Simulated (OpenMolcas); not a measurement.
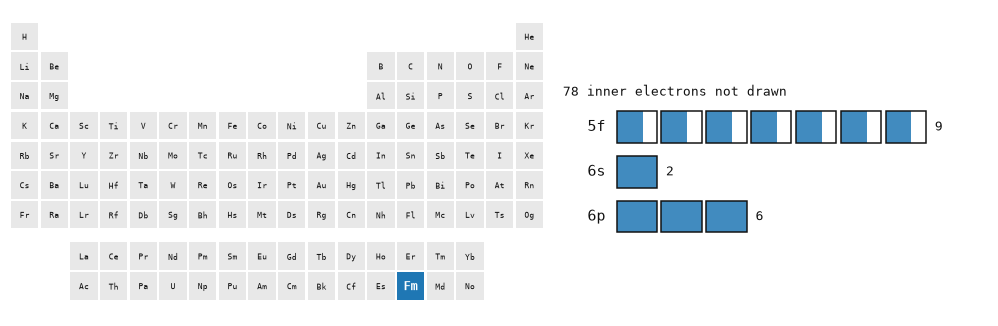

*Left, the place of fermium in the periodic table; right, the outer shells of the leading configuration of the lowest level: a box for each of the 2l + 1 orbitals, shaded by the share of the shell that is filled, with the electron count at the right.*

## Multiconfigurational calculation for Fm⁵⁺ (part 1 of 2)

System: Fm⁵⁺.
Method: state-averaged CASSCF, active space 9 electrons in the shell 5f, basis ANO-DK3-FREE, DKH3 scalar Hamiltonian, spin-orbit coupling by RASSI with atomic mean-field integrals (OpenMolcas).

## Input
```
&GATEWAY
Basis set
Fm.....  / inline
100.0 3
35 12
331.23875e10
30.84153e10
47787046000.00000000
9746892700.00000000
2432438300.00000000
713696780.00000000
240600310.00000000
87250784.00000000
31218713.00000000
10859057.00000000
3738734.50000000
1310900.10000000
479496.33000000
184307.36000000
75208.88900000
32742.54300000
15116.57400000
7258.32230000
3579.99090000
1801.88330000
921.39357000
472.27322000
243.66645000
121.25069000
70.36271700
39.11259600
21.30763300
12.04262000
6.44518020
3.32047700
1.32087780
0.76614456
0.35406466
805.34945e-4
305.90075e-4
4e-06 -1.8e-06 9e-07 5e-07 -2e-07 1e-07 0 0 0 0 0 0
1.5e-05 -6.7e-06 3.3e-06 1.7e-06 -9e-07 4e-07 1e-07 0 0 0 0 0
4.18e-05 -1.85e-05 9.1e-06 4.8e-06 -2.5e-06 1.1e-06 3e-07 0 0 0 0 0
9.93e-05 -4.37e-05 2.16e-05 1.14e-05 -5.9e-06 2.6e-06 7e-07 0 0 0 0 0
0.0002082 -9.14e-05 4.51e-05 2.38e-05 -1.23e-05 5.4e-06 1.4e-06 0 0 0 0 0
0.0003931 -0.0001722 8.49e-05 4.49e-05 -2.31e-05 1.03e-05 2.6e-06 0 0 0 0 0
0.0006869 -0.0003004 0.0001481 7.82e-05 -4.03e-05 1.79e-05 4.5e-06 0 0 0 0 0
0.0012466 -0.0005444 0.0002684 0.0001417 -7.3e-05 3.24e-05 8.2e-06 0 0 0 0 0
0.0023923 -0.0010439 0.0005146 0.0002717 -0.00014 6.21e-05 1.56e-05 0 0 0 0 0
0.0046016 -0.0020078 0.0009899 0.0005227 -0.0002694 0.0001195 3.01e-05 0 0 0 0 0
0.0086863 -0.0037957 0.0018719 0.0009886 -0.0005095 0.0002261 5.69e-05 0 0 0 0 0
0.0157246 -0.0068984 0.0034045 0.0017983 -0.0009268 0.0004113 0.0001035 0 0 0 0 0
0.0273735 -0.0120998 0.0059802 0.00316 -0.0016288 0.0007228 0.0001818 0 0 0 0 0
0.0458777 -0.0205452 0.0101773 0.0053808 -0.0027741 0.0012312 0.0003097 0 0 0 0 0
0.0731167 -0.0334203 0.0166204 0.0087967 -0.0045361 0.002013 0.0005062 0 0 0 0 0
0.1107025 -0.0521986 0.0260985 0.0138309 -0.0071359 0.003168 0.0007972 0 0 0 0 0
0.1600443 -0.078896 0.0398081 0.0211507 -0.0109172 0.0048448 0.0012177 0 0 0 0 0
0.2175653 -0.1143332 0.0583323 0.0310699 -0.0160564 0.0071339 0.0017969 0 0 0 0 0
0.2551775 -0.1440464 0.0747131 0.0400006 -0.0206842 0.009177 0.0023032 0 0 0 0 0
0.2220942 -0.119861 0.0602565 0.0318706 -0.0164551 0.007326 0.0018543 0 0 0 0 0
0.1076777 0.0541794 -0.0529108 -0.0323389 0.0174098 -0.0078569 -0.0020029 0 0 0 0 0
0.0173474 0.3857729 -0.3392026 -0.208989 0.1124127 -0.0503401 -0.0126356 0 0 0 0 0
0.0002491 0.5025958 -0.5431779 -0.3557067 0.1955196 -0.0884381 -0.0223958 0 0 0 0 0
-9.5e-06 0.1906536 -0.0350266 0.0070505 -0.0093764 0.0055358 0.0016738 0 0 0 0 0
-7e-07 -0.0101504 0.7358215 0.8713287 -0.5692456 0.2670554 0.0672525 0 0 0 0 0
-3.93e-05 0.0123168 0.5071205 0.7169294 -0.4951076 0.2416653 0.0624886 0 0 0 0 0
3.7e-05 -0.0072879 0.0797972 -0.6148902 0.6270165 -0.3370425 -0.0887273 0 0 0 0 0
-2.02e-05 0.0041757 -0.0011381 -0.8860158 1.3393362 -0.800153 -0.2079706 0 0 0 0 0
1.13e-05 -0.0020785 0.0013289 -0.1618011 -0.3444536 0.3437942 0.0924627 0 0 0 0 0
-5.7e-06 0.00091 -0.0007064 -0.0010475 -1.1795022 1.1779104 0.3421084 0 0 0 0 0
2.8e-06 -0.0004702 0.0002773 -0.0011096 -0.2124214 -0.0047081 -0.0177182 1 0 0 0 0
-1.8e-06 0.0003002 -0.0001746 0.0005422 0.0512626 -0.9214893 -0.3421791 0 1 0 0 0
5e-07 -7.92e-05 4.95e-05 -8.87e-05 -0.0108537 -0.4446392 -0.3438672 0 0 1 0 0
-1e-07 1.54e-05 -9.2e-06 1.9e-05 0.0017859 -0.012533 0.565001 0 0 0 1 0
0 -5.8e-06 3.5e-06 -6.9e-06 -0.0006596 0.0028707 0.6387444 0 0 0 0 1
26 10
490772260.00000000
68890516.00000000
13876032.00000000
3427260.30000000
982977.92000000
317157.58000000
112163.13000000
42913.81700000
17553.81800000
7600.63290000
3461.38520000
1651.79010000
822.88824000
426.28720000
227.60085000
123.23017000
68.71325400
38.45808400
21.14737200
11.90485200
6.50329970
3.49803480
1.80999320
0.83313924
0.37574708
0.15315832
1.04e-05 -5.6e-06 -3e-06 -1.5e-06 6e-07 0 0 0 0 0
3.27e-05 -1.75e-05 -9.4e-06 -4.7e-06 1.8e-06 0 0 0 0 0
8.85e-05 -4.76e-05 -2.54e-05 -1.27e-05 4.9e-06 0 0 0 0 0
0.0002189 -0.0001178 -6.29e-05 -3.14e-05 1.21e-05 0 0 0 0 0
0.0005105 -0.0002752 -0.000147 -7.35e-05 2.82e-05 0 0 0 0 0
0.0011591 -0.0006268 -0.000335 -0.0001676 6.44e-05 0 0 0 0 0
0.0026201 -0.0014235 -0.0007617 -0.0003813 0.0001465 0 0 0 0 0
0.0059434 -0.0032492 -0.0017412 -0.0008717 0.0003348 0 0 0 0 0
0.0136571 -0.0075329 -0.0040465 -0.0020282 0.0007798 0 0 0 0 0
0.0315511 -0.0176323 -0.0095025 -0.0047636 0.0018299 0 0 0 0 0
0.0712829 -0.040647 -0.0220245 -0.0110678 0.0042594 0 0 0 0 0
0.1480806 -0.0869706 -0.0474879 -0.0238838 0.0091779 0 0 0 0 0
0.2581841 -0.1574202 -0.0868868 -0.0439123 0.0169351 0 0 0 0 0
0.3299796 -0.2024935 -0.1117066 -0.0562359 0.0215678 0 0 0 0 0
0.2564529 -0.0853752 -0.0307586 -0.0133526 0.0051074 0 0 0 0 0
0.0915711 0.2603896 0.2294139 0.1313014 -0.0524022 0 0 0 0 0
0.0078324 0.5053078 0.4609889 0.2639935 -0.1037153 0 0 0 0 0
0.0011258 0.3109313 0.1350279 0.0486481 -0.018353 0 0 0 0 0
-0.0007429 0.0590438 -0.527183 -0.4694562 0.20947 0 0 0 0 0
0.0003835 0.0009725 -0.5643221 -0.5499961 0.2394771 0 0 0 0 0
-0.0002304 0.0004776 -0.1438941 0.3095273 -0.201538 0 0 0 0 0
0.000133 -0.0003566 -0.0051472 0.7274441 -0.4907717 1 0 0 0 0
-5.66e-05 8.42e-05 -0.001168 0.2836677 -0.0693426 0 1 0 0 0
2.3e-05 -3.82e-05 0.000335 0.0221372 0.5401279 0 0 1 0 0
-8.9e-06 1.44e-05 -0.0001123 0.0003154 0.5411884 0 0 0 1 0
2.2e-06 -3.8e-06 2.41e-05 -2.78e-05 0.1234321 0 0 0 0 1
18 7
38263.67200000
9701.33510000
3389.77950000
1396.18710000
638.80729000
315.29081000
164.50727000
89.57335300
50.10507500
28.14592100
15.96520400
9.10015250
5.34427930
3.53798890
2.48224450
1.39407170
0.69236582
0.24252270
0.0001496 8.68e-05 -4.06e-05 0 0 0 0
0.0009121 0.0005308 -0.0002486 0 0 0 0
0.0044158 0.0025839 -0.0012127 0 0 0 0
0.0179966 0.0106107 -0.004986 0 0 0 0
0.0597185 0.0356879 -0.0168378 0 0 0 0
0.1540893 0.093686 -0.0443526 0 0 0 0
0.2859949 0.1732167 -0.0820409 0 0 0 0
0.351161 0.1922728 -0.0878408 0 0 0 0
0.2476392 0.008952 0.0187311 0 0 0 0
0.0852334 -0.314695 0.2070246 0 0 0 0
0.0090351 -0.4630815 0.2953455 0 0 0 0
0.0012891 -0.2628534 0.0270959 0 0 0 0
-0.0009785 -0.0544599 -0.3273769 0 0 0 0
0.0008749 -0.0091837 -0.2450014 0 0 0 0
-0.0005151 6.27e-05 -0.3466603 1 0 0 0
0.0001017 -0.0005219 -0.2038656 0 1 0 0
-2.97e-05 6.06e-05 -0.0397631 0 0 1 0
3.2e-06 -1.79e-05 -0.0017582 0 0 0 1
13 6
2106.92110000
706.64432000
300.80396000
145.54316000
75.30102600
40.20096500
21.40903600
11.32454400
5.83486910
2.86928290
1.33030680
0.56756884
0.21186365
-0.0003253 0.0001195 0 0 0 0
-0.0028766 0.0010528 0 0 0 0
-0.0157443 0.0058128 0 0 0 0
-0.0569498 0.020984 0 0 0 0
-0.1490519 0.0554238 0 0 0 0
-0.2825179 0.1009316 0 0 0 0
-0.3684956 0.1174898 0 0 0 0
-0.2845698 0.0171883 0 0 0 0
-0.1023105 -0.2164675 0 0 0 0
-0.0111785 -0.389448 1 0 0 0
-0.0006774 -0.3698164 0 1 0 0
-0.0001604 -0.2314568 0 0 1 0
-8.57e-05 -0.0823569 0 0 0 1
Fm 0.0 0.0 0.0
End of basis
Finite
Symmetry
XYZ
AngMom=0.0 0.0 0.0
AMFI
&SEWARD
Relativistic=R03O02
&RASSCF
FileOrb=start.orb
Symmetry=2
Spin=6
nActEl=9 0 0
Inactive=21 22
Ras2=0 7
CIRoot=21 21 1
SDav=21
CIMx=300
Iter=120 100
PrWF=0.3
OrbListing=Nothing
MaxOrb=0
Atom
>>> COPY $Project.JobIph JOB001
&RASSCF
FileOrb=start.orb
Symmetry=2
Spin=4
nActEl=9 0 0
Inactive=21 22
Ras2=0 7
CIRoot=224 224 1
SDav=224
CIMx=300
Iter=120 100
PrWF=0.3
OrbListing=Nothing
MaxOrb=0
Atom
>>> COPY $Project.JobIph JOB002
&RASSCF
FileOrb=start.orb
Symmetry=2
Spin=2
nActEl=9 0 0
Inactive=21 22
Ras2=0 7
CIRoot=490 490 1
SDav=490
CIMx=300
Iter=120 100
PrWF=0.3
OrbListing=Nothing
MaxOrb=0
Atom
>>> COPY $Project.JobIph JOB003
&RASSI
NrOfJobIphs=3 21 215 368
1 2 3 4 5 6 7 8 9 10 11 12 13 14 15 16 17 18 19 20 21
1 2 3 4 5 6 7 8 9 10 11 12 13 14 15 16 17 18 19 20 21 22 23 24 25 26 27
28 29 30 31 32 33 34 35 36 37 38 39 40 41 42 43 44 45 46 47 48 49 50 51
52 53 54 55 56 57 58 59 60 61 62 63 64 65 66 67 68 69 70 71 72 73 74 75
76 77 78 79 80 81 82 83 84 85 86 87 88 89 90 91 92 93 94 95 96 97 98 99
100 101 102 103 104 105 106 107 108 109 110 111 112 113 114 115 116 117
118 119 120 121 122 123 124 125 126 127 128 129 130 131 132 133 134 135
136 137 138 139 140 141 142 143 144 145 146 147 148 149 150 151 152 153
154 155 156 157 158 159 160 161 162 163 164 165 166 167 168 169 170 171
172 173 174 175 176 177 178 179 180 181 182 183 184 185 186 187 188 189
190 191 192 193 194 195 196 197 198 199 200 201 202 203 204 205 206 207
208 209 210 211 212 213 214 215
1 2 3 4 5 6 7 8 9 10 11 12 13 14 15 16 17 18 19 20 21 22 23 24 25 26 27
28 29 30 31 32 33 34 35 36 37 38 39 40 41 42 43 44 45 46 47 48 49 50 51
52 53 54 55 56 57 58 59 60 61 62 63 64 65 66 67 68 69 70 71 72 73 74 75
76 77 78 79 80 81 82 83 84 85 86 87 88 89 90 91 92 93 94 95 96 97 98 99
100 101 102 103 104 105 106 107 108 109 110 111 112 113 114 115 116 117
118 119 120 121 122 123 124 125 126 127 128 129 130 131 132 133 134 135
136 137 138 139 140 141 142 143 144 145 146 147 148 149 150 151 152 153
154 155 156 157 158 159 160 161 162 163 164 165 166 167 168 169 170 171
172 173 174 175 176 177 178 179 180 181 182 183 184 185 186 187 188 189
190 191 192 193 194 195 196 197 198 199 200 201 202 203 204 205 206 207
208 209 210 211 212 213 214 215 216 217 218 219 220 221 222 223 224 225
226 227 228 229 230 231 232 233 234 235 236 237 238 239 240 241 242 243
244 245 246 247 248 249 250 251 252 253 254 255 256 257 258 259 260 261
262 263 264 265 266 267 268 269 270 271 272 273 274 275 276 277 278 279
280 281 282 283 284 285 286 287 288 289 290 291 292 293 294 295 296 297
298 299 300 301 302 303 304 305 306 307 308 309 310 311 312 313 314 315
316 317 318 319 320 321 322 323 324 325 326 327 328 329 330 331 332 333
334 335 336 337 338 339 340 341 342 343 344 345 346 347 348 349 350 351
352 353 354 355 356 357 358 359 360 361 362 363 364 365 366 367 368
IphNames
JOB001
JOB002
JOB003
EJob
SpinOrbit
DIPRint=1.0
SOCoupling=1000.0
Subsets=2
Property=9
'ANGMOM' 1 'ANGMOM' 2 'ANGMOM' 3 'MLTPL  1' 1 'MLTPL  1' 2 'MLTPL  1' 3
'AMFI' 1 'AMFI' 2 'AMFI' 3
SOProperty=3
'ANGMOM' 1 'ANGMOM' 2 'ANGMOM' 3
```

The file start.orb holds starting orbitals from an earlier step. A driver script formed the levels outside the program, from RASSI's spin-orbit matrix and the active-space energies, averaged over the components of each term or state.

Hardware: 1 CPU thread, shared host.

Run as:
```bash
OMP_NUM_THREADS=1 MOLCAS_MEM=3942 MOLCAS_PROJECT=a pymolcas a.inp > a.log  # once for each step of the input, in one work folder
```

## Log (extracts)
```
--- SEWARD ---
Basis set label: FM..............................................................................

      Electronic valence basis set:
      ------------------
      Associated Effective Charge 100.000000 au
      Associated Actual Charge    100.000000 au
      Nuclear Model: Finite nucleus - Gaussian distribution
        Gaussian exponent, Xi/bohr**(-2):  1.21276E+08

      Shell  nPrim  nBasis  Cartesian Spherical Contaminant
         s      35      12        X
         p      26      10        X
         d      18       7                 X
         f      13       6                 X
Relativistic=R03O02
                  Relativistic Douglas-Kroll-Hess integrals:
                    - DKH order of Hamiltonian: 3
                    - DKH order of Properties : 2
--- RASSCF ---
Wave function specifications:
      -----------------------------

      Number of closed shell electrons          86
      Number of electrons in active shells       9
      Max number of holes in RAS1 space          0
      Max nr of electrons in RAS3 space          0
      Number of inactive orbitals               43
      Number of active orbitals                  7
      Number of secondary orbitals              69
      Spin quantum number                      2.5
      State symmetry                             2
Orbital specifications:
      -----------------------

      Symmetry species                           1   2
                                                ag  au
      Frozen orbitals                            0   0
      Inactive orbitals                         21  22
      Active orbitals                            0   7
      RAS1 orbitals                              0   0
      RAS2 orbitals                              0   7
      RAS3 orbitals                              0   0
      Secondary orbitals                        26  43
      Deleted orbitals                           0   0
      Number of basis functions                 47  72
      Number of CSFs                            21
      Number of root(s) required                21
      Iter CI   SX   CI       RASSCF       Energy    max ROT     max BLB   max BLB  Level Ln srch  Step   QN
          iter iter root      energy       change     param      element    value   shift minimum  type update
 Nr of preliminary CI iterations:   1
      Total energies have been shifted. Add               -34000.00 au
        1   1   23    0  -706.63613311    0.00E+00   1.12E-01*   1  27 1 -2.48E+01*  0.00   0.00    SX    NO
        2   1   23    0  -707.84910754   -1.21E+00* -3.38E-02   17  29 1  5.14E-01*  0.00   0.00    SX    NO
        3   1   22    0  -707.95303222   -1.04E-01*  2.93E-02   17  29 1 -2.94E-01*  0.00   0.00    SX    NO
        4   1   23    0  -707.97610372   -2.31E-02*  2.47E-02   20  32 1  2.25E-01*  0.00   0.00    SX    NO
        5   1   22    0  -707.98808009   -1.20E-02*  1.02E-02   18  30 1 -1.78E-01*  0.00   0.55    LS   YES
        6   1   19    0  -708.01097015   -2.29E-02*  1.36E-03   17  29 1 -1.16E-02*  0.00   1.08    QN   YES
        7   1   16    0  -708.01112356   -1.53E-04*  9.42E-05   21  23 1 -8.98E-04*  0.00   0.97    QN   YES
        8   1   11    0  -708.01112427   -7.18E-07*  7.60E-06   15  27 1 -2.74E-04*  0.00   0.88    QN   YES
        9   1    6    0  -708.01112429   -1.36E-08* -1.23E-06   21  26 1 -7.23E-06   0.00   0.72    QN   YES
       10   1    2    0  -708.01112432   -2.81E-08*  7.62E-08   21  25 1  5.01E-06   0.00   1.00    QN   YES
       11   1    2    0  -708.01112430    1.19E-08* -5.33E-08   21  26 1 -8.09E-06   0.00   0.00    LS   YES
       12   1    3    0  -708.01112429    1.09E-08* -3.73E-08   21  25 1  3.55E-06   0.00   0.00    LS   YES
       13   1    2    0  -708.01112429    2.14E-09  -7.66E-08   21  26 1 -6.60E-06   0.00   0.00    QN   YES
      Convergence after 13 iterations
       14   1    2    0  -708.01112429   -1.51E-09  -7.66E-08   21  27 1  1.03E-05   0.00   0.00    QN   YES
      Natural orbitals and occupation numbers for root  1
      sym 2:   1.000000   1.329797   1.046443   1.623760   1.046443   1.623760   1.329797
      Natural orbitals and occupation numbers for root  2
      sym 2:   1.608123   1.608123   1.000000   1.032533   1.032533   1.359344   1.359344
      Natural orbitals and occupation numbers for root  3
      sym 2:   1.000000   1.351596   1.612443   1.351596   1.035960   1.035960   1.612443
::    RASSCF root number  1 Total energy: -34708.03899536
::    RASSCF root number  2 Total energy: -34708.03899536
::    RASSCF root number  3 Total energy: -34708.03899536
::    RASSCF root number  4 Total energy: -34708.03899536
::    RASSCF root number  5 Total energy: -34708.03899536
::    RASSCF root number  6 Total energy: -34708.03899536
::    RASSCF root number  7 Total energy: -34708.03899536
::    RASSCF root number  8 Total energy: -34708.03899536
::    RASSCF root number  9 Total energy: -34708.03899536
::    RASSCF root number 10 Total energy: -34708.03899536
::    RASSCF root number 11 Total energy: -34708.03899536
::    RASSCF root number 12 Total energy: -34708.01112429
::    RASSCF root number 13 Total energy: -34708.01112429
::    RASSCF root number 14 Total energy: -34708.01112429
::    RASSCF root number 15 Total energy: -34708.01112429
::    RASSCF root number 16 Total energy: -34708.01112429
::    RASSCF root number 17 Total energy: -34708.01112429
::    RASSCF root number 18 Total energy: -34708.01112429
::    RASSCF root number 19 Total energy: -34707.90893037
::    RASSCF root number 20 Total energy: -34707.90893037
::    RASSCF root number 21 Total energy: -34707.90893037
```

(Continued in part 2.) Outcome of the run: converged.

The OpenMolcas run behind this took 19 min (wall time) on one thread (processor not recorded).
